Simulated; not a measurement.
**Simulated STM of Ir(111)-(√3×√3)R30°-Ce surface alloy**

Wanted: filled- and empty-state images of Ir(111)-(√3×√3)R30°-Ce surface alloy.

Main program and level: unnamed code; plane-wave DFT, PBE-D3(BJ), built-in PAW, in the first sound run; inputs show where later runs differ.

## Step 1: The starting structure

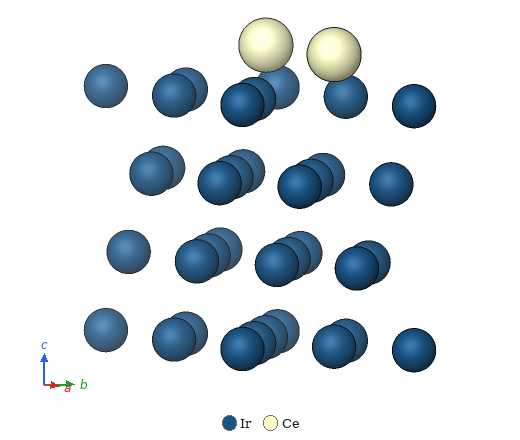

Start, viewed from the side, with the c axis up; iridium blue, cerium light yellow. 2×1×1 cells are drawn. Some periodic images of atoms are drawn too.

The cell holds 12 atoms: 11 Ir and 1 Ce. Its edges and angles: a = 4.703 Å, b = 4.703 Å, c = 24.959 Å, α = 90.0°, β = 90.0°, γ = 60.0°. Vacuum lies along c.

As a file:

```cif
data_structure
_symmetry_space_group_name_H-M 'P 1'
_symmetry_Int_Tables_number 1
_cell_length_a 4.7030
_cell_length_b 4.7030
_cell_length_c 24.9591
_cell_angle_alpha 90.000
_cell_angle_beta 90.000
_cell_angle_gamma 60.000
_cell_volume 478.09
loop_
_atom_site_label
_atom_site_type_symbol
_atom_site_fract_x
_atom_site_fract_y
_atom_site_fract_z
_atom_site_occupancy
Ir1 Ir 0.00000 0.00000 0.34056 1
Ir2 Ir 0.33333 0.33333 0.34056 1
Ir3 Ir 0.66667 0.66667 0.34056 1
Ir4 Ir 0.00000 0.66667 0.42938 1
Ir5 Ir 0.33333 0.00000 0.42938 1
Ir6 Ir 0.66667 0.33333 0.42938 1
Ir7 Ir 0.00000 0.33333 0.51821 1
Ir8 Ir 0.33333 0.66667 0.51821 1
Ir9 Ir 0.66667 0.00000 0.51821 1
Ir10 Ir 0.00000 0.00000 0.60704 1
Ir11 Ir 0.33333 0.33333 0.60704 1
Ce12 Ce 0.66667 0.66667 0.65944 1
```

## Step 2: Relaxing the slab

The structure is relaxed first, because levels and dipoles at a surface follow the positions of the outer atoms.

input.yaml reads:

```yaml
crystal:
  lattice:
    - [4.7030203061, 0.0, 0.0]
    - [2.3515101531, 4.0729350596, 0.0]
    - [0.0, 0.0, 24.9590751011]
  atoms:
    - { symbol: Ir, position: [0.0, 0.0, 0.3405574912] }
    - { symbol: Ir, position: [0.33333333, 0.33333333, 0.3405574912] }
    - { symbol: Ir, position: [0.66666667, 0.66666667, 0.3405574912] }
    - { symbol: Ir, position: [0.0, 0.66666667, 0.4293839011] }
    - { symbol: Ir, position: [0.33333333, 0.0, 0.4293839011] }
    - { symbol: Ir, position: [0.66666667, 0.33333333, 0.4293839011] }
    - { symbol: Ir, position: [0.0, 0.33333333, 0.5182103109] }
    - { symbol: Ir, position: [0.33333333, 0.66666667, 0.5182103109] }
    - { symbol: Ir, position: [0.66666667, 0.0, 0.5182103109] }
    - { symbol: Ir, position: [0.0, 0.0, 0.6070367207] }
    - { symbol: Ir, position: [0.33333333, 0.33333333, 0.6070367207] }
    - { symbol: Ce, position: [0.66666667, 0.66666667, 0.6594425088] }
kpoints:
  mp_grid: { grid: [7, 7, 1] }
hamiltonian:
  xc: pbe
  dispersion: d3bj
scf:
  occupations: { method: fermi_dirac, width: 0.1 }
  convergence: { dr2_threshold: 1.0e-08 }
efield:
  axis: 3
  dipole_correction: true
  ramp_position: 0.97
  ramp_width: 0.06
relax:
  f_tol: 0.015
  max_steps: 90
  constraints: [{ sites: [0, 1, 2, 3, 4, 5] }]
output:
  write_potential: true
  write_density: true
  volumetric_format: npy
```

Started as:

```sh
$ dft run input.yaml --threads 4 --pin off --max-ram 6144MiB --backend cpu --events-out ev --progress --plain --runs-dir out
```

Numbers of over 12 decimals in the logs are rounded to 6 here.

Output:

```text
Engine: dft, x86_64-unknown-linux-gnu
Pseudopotentials: kind: paw
Pseudopotential: Ir, paw, valence charge 17, recommended cutoff 420 eV (normal), Ir.paw
Pseudopotential: Ce, paw, valence charge 12, recommended cutoff 420 eV (normal), Ce.paw
Functional definition: PBE
  parameter kappa = 0.804
  parameter beta = 0.066725
  exchange = pbe_x(kappa = kappa, mu = beta*pi^2/3)
  correlation = pbe_c(beta = beta)
Crystal: 12 atoms, lattice volume = 478.093 Å³
Basis set: ecut = 420 eV, 9317 PW (Γ), exchange–correlation on 64×64×360 points (8 copies of the dense FFT grid, shifted against one another)
Bands: 120, of which v1, the nominal top of the filled ones, is band 100 counted from 1 (99 counted from 0)
Symmetry: 6 space group operations
Space group: P31m (ITA 157), of the structure as read, at distance tolerance 7.8e-5 Å
k-points: 8 of 49 (time reversal used)
Non-local potential: Ir, projectors of the file, l = 0: 3, l = 1: 2, l = 2: 2, l = 3: 1
Non-local potential: Ce, projectors of the file, l = 0: 3, l = 1: 2, l = 2: 2, l = 3: 3
PAW form: soft (Blöchl's): semilocal exchange-correlation on the pseudo side does not see the compensation charge
PAW one-centre angular grid: Ir, 590 points (default); XC on 64 Gauss nodes
PAW one-centre angular grid: Ce, 590 points (default); XC on 64 Gauss nodes
Initial density: superposition of atomic densities (neutral atoms: chi_scale 0, normalization atom), corrected by the library's trained network
Initial wavefunctions: pseudopotential atomic-orbital guess
Functional: x = pbe(κ = 0.804, μ = 0.219515), c = pbe(β = 0.066725)
SCF iter   1: F=—  HF=-137867.967891 eV  |F-HF|=—  |Δ(HF+E_count)|=         —  Δρ=4.44e-2  dr2=6.04e1  ethr=1.77e-3  p=0.412 e·Å  D=1.56e-1 V/Å  ΔV_dip=-3.89 eV  dr2_dipole=2.70e1  V_vac-E_F(+/−)=1.55/5.45 eV  ⟨swp⟩=8.2  Hψ=4047  notcnv=0
efield: sawtooth ramp at fractional position 0.9700 (set: `efield.ramp_position`, or a place that a band, a saddle search or an elastic batch's reference lends), width 0.0600; the density the first Hamiltonian is built on has a dipole p = 0.412 e·Å; the dipole correction subtracts the counter field D = 1.56e-1 V/Å, which shifts the + side's vacuum level by -3.89 eV against the − side's; the planar-averaged density in the ramp window peaks in size at 3.5e-5 e/Å³
preconditioner: auto → LDOS  [metal: Δε(μ)=0.011 eV  Ē_g=5.152 eV  σ=0.100 eV  W_gap=0.03  n_scr=108 (ndim 8)  ℏωp=17.7 eV  f_vac=0.554  D(μ)=24.08/eV (n_scr^D=214)  β→1.0]
SCF iter   2: F=—  HF=-137867.721353 eV  |F-HF|=—  |Δ(HF+E_count)|=   2.47e-1  Δρ=2.23e-2  dr2=6.30e0  ethr=1.77e-3  p=0.391 e·Å  D=1.48e-1 V/Å  ΔV_dip=-3.69 eV  dr2_dipole=1.87e0  V_vac-E_F(+/−)=1.82/5.51 eV  ⟨swp⟩=2.4  Hψ=1166  notcnv=0
SCF iter   3: F=—  HF=-137867.629202 eV  |F-HF|=—  |Δ(HF+E_count)|=   9.22e-2  Δρ=9.60e-3  dr2=1.74e0  ethr=1.77e-3  p=0.391 e·Å  D=1.48e-1 V/Å  ΔV_dip=-3.69 eV  dr2_dipole=6.01e-1  V_vac-E_F(+/−)=1.82/5.52 eV  ⟨swp⟩=2.0  Hψ=1017  notcnv=0
SCF iter   4: F=—  HF=-137867.625520 eV  |F-HF|=—  |Δ(HF+E_count)|=   3.68e-3  Δρ=3.83e-3  dr2=2.24e-1  ethr=8.74e-4  p=0.396 e·Å  D=1.50e-1 V/Å  ΔV_dip=-3.74 eV  dr2_dipole=6.96e-2  V_vac-E_F(+/−)=1.78/5.52 eV  ⟨swp⟩=2.0  Hψ=985  notcnv=0
SCF iter   5: F=—  HF=-137867.620393 eV  |F-HF|=—  |Δ(HF+E_count)|=   5.13e-3  Δρ=1.32e-3  dr2=2.57e-2  ethr=1.13e-4  p=0.390 e·Å  D=1.48e-1 V/Å  ΔV_dip=-3.69 eV  dr2_dipole=5.83e-3  V_vac-E_F(+/−)=1.83/5.51 eV  ⟨swp⟩=1.5  Hψ=1017  notcnv=0
SCF iter   6: F=—  HF=-137867.620897 eV  |F-HF|=—  |Δ(HF+E_count)|=   5.04e-4  Δρ=4.96e-4  dr2=7.19e-3  ethr=1.29e-5  p=0.378 e·Å  D=1.43e-1 V/Å  ΔV_dip=-3.57 eV  dr2_dipole=2.47e-3  V_vac-E_F(+/−)=1.92/5.50 eV  ⟨swp⟩=2.0  Hψ=1500  notcnv=0
SCF iter   7: F=—  HF=-137867.620819 eV  |F-HF|=—  |Δ(HF+E_count)|=   7.85e-5  Δρ=1.81e-4  dr2=1.04e-3  ethr=3.61e-6  p=0.377 e·Å  D=1.43e-1 V/Å  ΔV_dip=-3.56 eV  dr2_dipole=4.10e-4  V_vac-E_F(+/−)=1.94/5.49 eV  ⟨swp⟩=1.1  Hψ=970  notcnv=0
SCF iter   8: F=—  HF=-137867.620810 eV  |F-HF|=—  |Δ(HF+E_count)|=   8.74e-6  Δρ=7.27e-5  dr2=9.61e-5  ethr=5.20e-7  p=0.377 e·Å  D=1.43e-1 V/Å  ΔV_dip=-3.56 eV  dr2_dipole=3.04e-5  V_vac-E_F(+/−)=1.94/5.49 eV  ⟨swp⟩=1.5  Hψ=1094  notcnv=0
SCF iter   9: F=—  HF=-137867.620788 eV  |F-HF|=—  |Δ(HF+E_count)|=   2.18e-5  Δρ=2.89e-5  dr2=6.52e-6  ethr=4.83e-8  p=0.377 e·Å  D=1.43e-1 V/Å  ΔV_dip=-3.56 eV  dr2_dipole=5.03e-7  V_vac-E_F(+/−)=1.93/5.49 eV  ⟨swp⟩=1.9  Hψ=1332  notcnv=0
SCF iter  10: F=—  HF=-137867.621307 eV  |F-HF|=—  |Δ(HF+E_count)|=   5.18e-4  Δρ=1.67e-5  dr2=3.57e-6  ethr=3.27e-9  p=0.377 e·Å  D=1.43e-1 V/Å  ΔV_dip=-3.56 eV  dr2_dipole=7.03e-7  V_vac-E_F(+/−)=1.93/5.49 eV  ⟨swp⟩=2.1  Hψ=1390  notcnv=0
SCF iter  11: F=—  HF=-137867.621307 eV  |F-HF|=—  |Δ(HF+E_count)|=   1.05e-7  Δρ=4.95e-6  dr2=1.60e-7  ethr=1.80e-9  p=0.377 e·Å  D=1.43e-1 V/Å  ΔV_dip=-3.56 eV  dr2_dipole=5.86e-9  V_vac-E_F(+/−)=1.93/5.49 eV  ⟨swp⟩=1.9  Hψ=1226  notcnv=0
SCF iter  12: F=—  HF=-137867.621307 eV  |F-HF|=—  |Δ(HF+E_count)|=   1.64e-8  Δρ=8.40e-7  dr2=1.21e-8  ethr=8.05e-11  p=0.377 e·Å  D=1.43e-1 V/Å  ΔV_dip=-3.56 eV  dr2_dipole=3.35e-9  V_vac-E_F(+/−)=1.93/5.49 eV  ⟨swp⟩=2.8  Hψ=1591  notcnv=0
SCF iter  13: F=-137867.621307 eV  HF=-137867.621307 eV  |F-HF|=3.38e-9  |Δ(HF+E_count)|=   7.77e-9  Δρ=4.24e-7  dr2=3.65e-9  ethr=5.03e-12  p=0.377 e·Å  D=1.43e-1 V/Å  ΔV_dip=-3.56 eV  dr2_dipole=1.14e-9  V_vac-E_F(+/−)=1.93/5.49 eV  ⟨swp⟩=9.8  Hψ=6965  notcnv=0
SCF 1 converged in 13 iterations: F = -137867.621307 eV  dr2 = 3.65e-9
  greatest PAW one-centre occupation: 1.000 electrons in one spin orbital (limit 2), on the Ir atom at site 5 (counted from 0), in its partial waves of l = 0
relax step   1: F+E_penalty+E_count = -137867.62130653 eV  Δ(F+E_penalty+E_count) = +0.000e0 eV  max|allowed force component| = 1.421e0 eV/Å  Δτ_max = 0.0000 Å  (13 SCF iters, accepted)
Initial density: handed on by an earlier stage of this run
Initial wavefunctions: those handed on with the density
iter 1 solved again at ethr=7.12e-4 eV; its pass at ethr=3.10e-3 eV (dr2=1.42e0 eV) is discarded
SCF iter   1: F=—  HF=-137867.911163 eV  |F-HF|=—  |Δ(HF+E_count)|=         —  Δρ=9.53e-3  dr2=1.59e0  ethr=7.12e-4  p=0.377 e·Å  D=1.43e-1 V/Å  ΔV_dip=-3.56 eV  dr2_dipole=2.18e-1  V_vac-E_F(+/−)=1.97/5.53 eV  ⟨swp⟩=1.2  Hψ=3282  notcnv=0
[...]
SCF 3 converged in 10 iterations: F = -137867.958933 eV  dr2 = 3.84e-9
relax step   3: F+E_penalty+E_count = -137867.95893301 eV  Δ(F+E_penalty+E_count) = -1.090e-1 eV  max|allowed force component| = 2.905e-1 eV/Å  Δτ_max = 0.1980 Å  (10 SCF iters, accepted)
[...]
relax step   4: F+E_penalty+E_count = -137867.97108253 eV  Δ(F+E_penalty+E_count) = -1.215e-2 eV  max|allowed force component| = 3.995e-2 eV/Å  Δτ_max = 0.0945 Å  (10 SCF iters, accepted)
SCF iter   1: F=—  HF=-137867.971154 eV  |F-HF|=—  |Δ(HF+E_count)|=         —  Δρ=4.64e-4  dr2=6.30e-3  ethr=1.76e-5  p=0.312 e·Å  D=1.18e-1 V/Å  ΔV_dip=-2.95 eV  dr2_dipole=1.76e-3  V_vac-E_F(+/−)=2.55/5.50 eV  ⟨swp⟩=2.1  Hψ=1677  notcnv=0
efield: sawtooth ramp at fractional position 0.9700 (set: `efield.ramp_position`, or a place that a band, a saddle search or an elastic batch's reference lends), width 0.0600; the density the first Hamiltonian is built on has a dipole p = 0.312 e·Å; the dipole correction subtracts the counter field D = 1.18e-1 V/Å, which shifts the + side's vacuum level by -2.95 eV against the − side's; the planar-averaged density in the ramp window peaks in size at 3.0e-6 e/Å³
preconditioner: auto → LDOS  [metal: Δε(μ)=0.025 eV  Ē_g=5.486 eV  σ=0.100 eV  W_gap=0.06  n_scr=108 (ndim 8)  ℏωp=17.7 eV  f_vac=0.567  D(μ)=14.82/eV (n_scr^D=108)  β→1.0]
SCF iter   2: F=—  HF=-137867.971062 eV  |F-HF|=—  |Δ(HF+E_count)|=   9.19e-5  Δρ=3.37e-4  dr2=1.41e-3  ethr=3.16e-6  p=0.313 e·Å  D=1.19e-1 V/Å  ΔV_dip=-2.96 eV  dr2_dipole=4.01e-7  V_vac-E_F(+/−)=2.54/5.50 eV  ⟨swp⟩=2.1  Hψ=1460  notcnv=0
SCF iter   3: F=—  HF=-137867.970913 eV  |F-HF|=—  |Δ(HF+E_count)|=   1.49e-4  Δρ=9.14e-5  dr2=1.71e-4  ethr=7.08e-7  p=0.314 e·Å  D=1.19e-1 V/Å  ΔV_dip=-2.97 eV  dr2_dipole=4.52e-6  V_vac-E_F(+/−)=2.53/5.50 eV  ⟨swp⟩=2.0  Hψ=1444  notcnv=0
SCF iter   4: F=—  HF=-137867.970890 eV  |F-HF|=—  |Δ(HF+E_count)|=   2.28e-5  Δρ=1.89e-5  dr2=7.47e-6  ethr=8.60e-8  p=0.314 e·Å  D=1.19e-1 V/Å  ΔV_dip=-2.97 eV  dr2_dipole=1.73e-6  V_vac-E_F(+/−)=2.53/5.50 eV  ⟨swp⟩=3.0  Hψ=1634  notcnv=0
SCF iter   5: F=—  HF=-137867.971427 eV  |F-HF|=—  |Δ(HF+E_count)|=   5.37e-4  Δρ=7.59e-6  dr2=3.42e-7  ethr=3.75e-9  p=0.314 e·Å  D=1.19e-1 V/Å  ΔV_dip=-2.97 eV  dr2_dipole=4.51e-8  V_vac-E_F(+/−)=2.53/5.50 eV  ⟨swp⟩=2.2  Hψ=1538  notcnv=0
SCF iter   6: F=—  HF=-137867.971428 eV  |F-HF|=—  |Δ(HF+E_count)|=   3.85e-7  Δρ=2.95e-6  dr2=7.78e-8  ethr=1.72e-10  p=0.314 e·Å  D=1.19e-1 V/Å  ΔV_dip=-2.97 eV  dr2_dipole=4.26e-9  V_vac-E_F(+/−)=2.53/5.50 eV  ⟨swp⟩=3.0  Hψ=1816  notcnv=0
SCF iter   7: F=—  HF=-137867.971428 eV  |F-HF|=—  |Δ(HF+E_count)|=   7.41e-8  Δρ=9.86e-7  dr2=1.64e-8  ethr=3.91e-11  p=0.314 e·Å  D=1.19e-1 V/Å  ΔV_dip=-2.97 eV  dr2_dipole=5.53e-9  V_vac-E_F(+/−)=2.53/5.50 eV  ⟨swp⟩=2.1  Hψ=1524  notcnv=0
SCF iter   8: F=-137867.971428 eV  HF=-137867.971428 eV  |F-HF|=1.75e-10  |Δ(HF+E_count)|=   7.45e-9  Δρ=3.39e-7  dr2=1.47e-9  ethr=5.03e-12  p=0.314 e·Å  D=1.19e-1 V/Å  ΔV_dip=-2.97 eV  dr2_dipole=7.38e-11  V_vac-E_F(+/−)=2.53/5.50 eV  ⟨swp⟩=10.1  Hψ=6939  notcnv=0
SCF 5 converged in 8 iterations: F = -137867.971428 eV  dr2 = 1.47e-9
  greatest PAW one-centre occupation: 1.000 electrons in one spin orbital (limit 2), on the Ir atom at site 3 (counted from 0), in its partial waves of l = 0
relax step   5: F+E_penalty+E_count = -137867.97142763 eV  Δ(F+E_penalty+E_count) = -3.451e-4 eV  max|allowed force component| = 2.646e-3 eV/Å  Δτ_max = 0.0106 Å  (8 SCF iters, accepted)
NSCF: frozen V_eff on 8 k-points
the band table was solved once a step of the walk had ended and its energy, with any forces and stress, was formed, with the checks that follow a solve (4116 applications of the Hamiltonian). They found nothing against the state; the energy, forces and stress were not computed again (output.eigenvalues in the input reference)
WARN: The output density's exchange-correlation potential varies sharply where the density is thin. Do not read a vacuum level from v_tot or v_xc, or from such a field of the output density. On a cell that repeats whose density bears no net charge and no dipole along the vacuum's axis use v_es (v_loc + v_h of the components); under efield.dipole_correction with no amplitude use v_es + v_field, which holds any externa [...]
SCF converged after 8 iterations
Free energy (F): -137867.971428 eV
Harris-Foulkes:  -137867.971428 eV  (|F-HF|=1.75e-10)
Internal energy: -137867.481900 eV  (E = F + TS)
E sigma→0 (E₀):  -137867.726664 eV
Entropy (-TS):   -0.489528 eV (-40.794 meV/atom)
Fermi energy:    6.772847 eV
Dipole field:    D = 0.118959 V/Å  (p = 0.314304 e·Å, saw-weighted, corrected)
Work function:   Φ+ = 2.5312 eV   Φ− = 5.5003 eV
Levels:          The Fermi level and band energies are counted from a zero that moves with the ramp; work functions are not
--- Per-component energies (eV) ---
  E_band       = -4486.120863
  E_kinetic    = 7220.353268
  E_local      = -338889.467604  (includes V_loc(G=0)·N_el)
  E_nonlocal   = 759.620888
  E_hartree    = 166232.848454
  E_xc         = -3166.689815
  E_vxc        = -3542.862717  (∫ρ·V_xc dr)
  E_paw        = -106936.093772  (= ΣΔE_a)
  E_vpaw       = -2516.102309  (= ΣTr[D̂ρ^β])
  E_aug_tail   = 0.000609  (compensation charges beyond the density's cutoff)
  E_efield     = 0.018695  (sawtooth field / dipole correction)
  E_vefield    = 16.632010  (∫n·V_field dr)
  E_ewald      = 136918.409981
  E_disp       = -6.482603  (pairwise vdW)
  E_smearing   = -0.489528  (= −TS)
  E_closure    = -0.000000  (closes the sum)
  Σ components = -137867.971428   (vs F -137867.971428, Δ=0.00e0)
--- Forces (eV/Å), atoms counted from 1 ---
  atom   1  Ir     0.00000000    -0.00000000     0.22700649
  atom   2  Ir     0.00000000    -0.00000000     0.22700649
  atom   3  Ir     0.00000000    -0.00000000     0.51534692
  atom   4  Ir     0.04697516    -0.00000000    -0.32363412
  atom   5  Ir    -0.02348758     0.04068168    -0.32363412
  atom   6  Ir    -0.02348758    -0.04068168    -0.32363412
  atom   7  Ir    -0.00046753     0.00080979    -0.00010376
  atom   8  Ir     0.00093507    -0.00000000    -0.00010376
  atom   9  Ir    -0.00046753    -0.00080979    -0.00010376
  atom  10  Ir    -0.00000000    -0.00000000     0.00226575
  atom  11  Ir     0.00000000     0.00000000     0.00226575
  atom  12  Ce     0.00000000    -0.00000000    -0.00264580
  max |Σ_I F_I| component: 3.20e-5 eV/Å
--- Band table (eV; the first three rows and the last of 8) ---
  k-point 0: bands = [... 96 lower, 6.3603, 6.3603, 6.6405, 6.7229, 6.8469, 6.9783, 6.9783, 7.1428, ... 16 higher]
  k-point 1: bands = [... 96 lower, 6.0401, 6.3119, 6.5177, 6.6307, 6.8000, 6.9793, 7.1096, 7.1408, ... 16 higher]
  k-point 2: bands = [... 96 lower, 6.1582, 6.4494, 6.6466, 6.7733, 6.8518, 7.0841, 7.2127, 7.2516, ... 16 higher]
  k-point 7: bands = [... 96 lower, 6.4012, 6.4986, 6.5349, 6.7075, 6.7484, 7.0735, 7.1262, 7.2363, ... 16 higher]
--- Relaxed structure (5 steps of the walk, 5 accepted, 0 SCFs on fresh bases) ---
  F+E_penalty+E_count = -137867.97142763 eV   max|allowed force component| = 2.646e-3 eV/Å
  atoms:
    - { symbol: Ir, position: [0.0, 0.0, 0.3405574912] }
    - { symbol: Ir, position: [0.333333, 0.333333, 0.3405574912] }
    - { symbol: Ir, position: [0.666667, 0.666667, 0.3405574912] }
    - { symbol: Ir, position: [1.6666666935449825e-9, 0.666667, 0.429384] }
    - { symbol: Ir, position: [0.333333, 1.6666666750412651e-9, 0.429384] }
    - { symbol: Ir, position: [0.666667, 0.333333, 0.429384] }
    - { symbol: Ir, position: [-0.00480454, 0.338138, 0.517802] }
    - { symbol: Ir, position: [0.338138, 0.666667, 0.517802] }
    - { symbol: Ir, position: [0.666667, -0.00480454, 0.517802] }
    - { symbol: Ir, position: [0, 0, 0.604470] }
    - { symbol: Ir, position: [0.333333, 0.333333, 0.604470] }
    - { symbol: Ce, position: [0.666667, 0.666667, 0.640337] }
```

Run time: 54 s. Hardware: 4 threads of Intel Xeon Platinum 8375C at 2.90GHz (Ice Lake), shared host; peak memory 1.6 GiB; 3.3 min of CPU time.

This run has no spin polarisation, although Ce can carry a moment.

The steps of the relaxation:

```csv
step,energy less that of the first step (eV),largest force component (eV/Å)
1,0.0000,1.4209
2,-0.2286,0.7837
3,-0.3376,0.2905
4,-0.3498,0.0399
5,-0.3501,0.0026
```

Forces are held to the 6 operations that the run works with; a distortion that breaks them can't arise in this run.

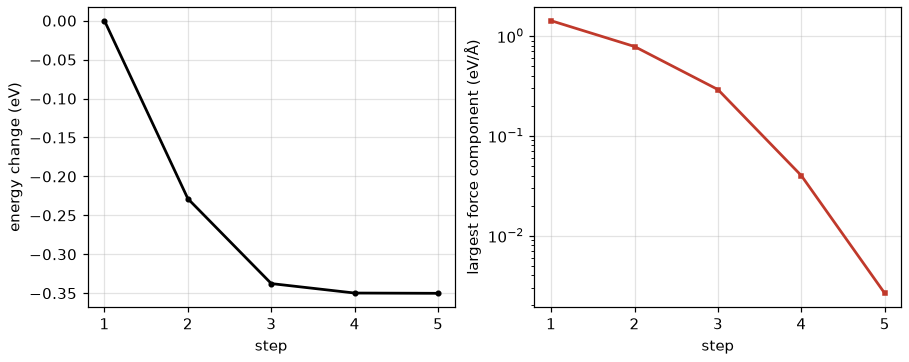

Energy and largest force along the relaxation.

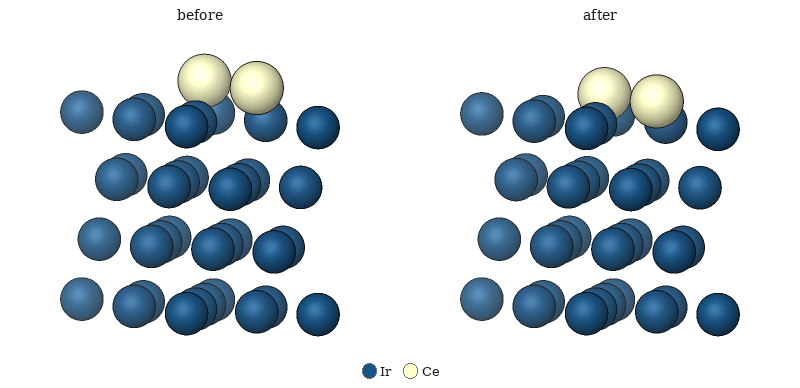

The structure before and after the relaxation, drawn at the same scale.

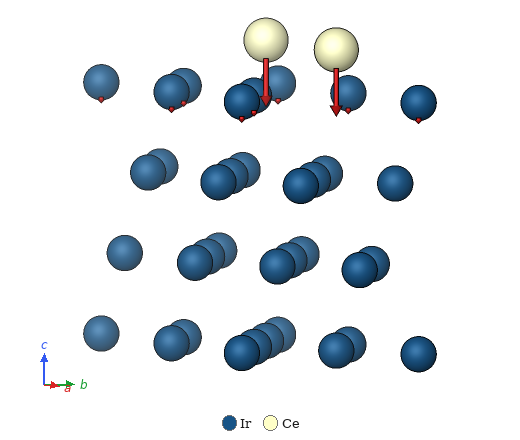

Displacements in the relaxation, exaggerated; the longest in the cell stands for 0.48 Å. 2×1×1 cells are drawn. Some periodic images of atoms are drawn too.

The atoms that moved most (Å):

| atom | dx | dy | dz | length |
| --- | --- | --- | --- | --- |
| Ce12 | 0.000 | 0.000 | -0.477 | 0.477 |
| Ir11 | 0.000 | 0.000 | -0.064 | 0.064 |
| Ir10 | 0.000 | 0.000 | -0.064 | 0.064 |
| Ir9 | -0.011 | -0.020 | -0.010 | 0.025 |
| Ir8 | 0.023 | 0.000 | -0.010 | 0.025 |
| Ir7 | -0.011 | 0.020 | -0.010 | 0.025 |

Numbers from this step:

```
energy at zero smearing        : -137867.7267 eV
work function, upper face      : 2.531 eV
work function, lower face      : 5.500 eV
dipole along the normal        : 0.3143 e·Å
step between the vacuum levels : -2.969 eV
```

The relaxation took 5 steps and lowered the energy by 0.35 eV; the largest force on the free atoms ends at 0.0026 eV/Å.

The work function of the upper face is 2.53 eV.

(Continued in part 2 of 3.)

[Logs are printed without paths, hosts, clocks, repeated set-up lines and the standing remarks that a program may print on its own settings, such as how far it seeks lower states.]

[Hosts, paths, dates, database ids (printed as entryN), source tags and the programs' standing remarks are cut or masked in the printed files.]
